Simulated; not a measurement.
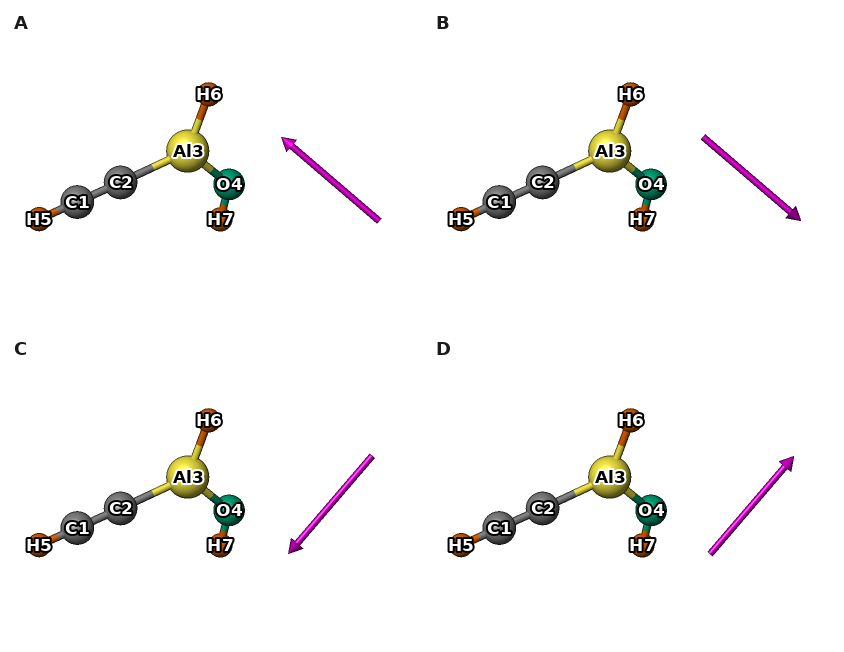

The same molecule four times, each with an arrow. The geometry was computed by an optimisation with PBE-D4/def2-SVP. No frequency run is at hand to confirm it as a minimum. Properties computed with RKS PBE-D4/def2-SVP.

**Which arrow points along the dipole moment, from the negative to the positive end?**

C. The dipole moment is 1.89 D; it points from the side of H6 to the side of H5 (the outermost atoms at the two ends).

Run time: the run behind this (7 atoms in its input) needed 10 s of wall time on 2 threads of Arm Neoverse V2. The host was shared, so the time is rough. The program was a development build.
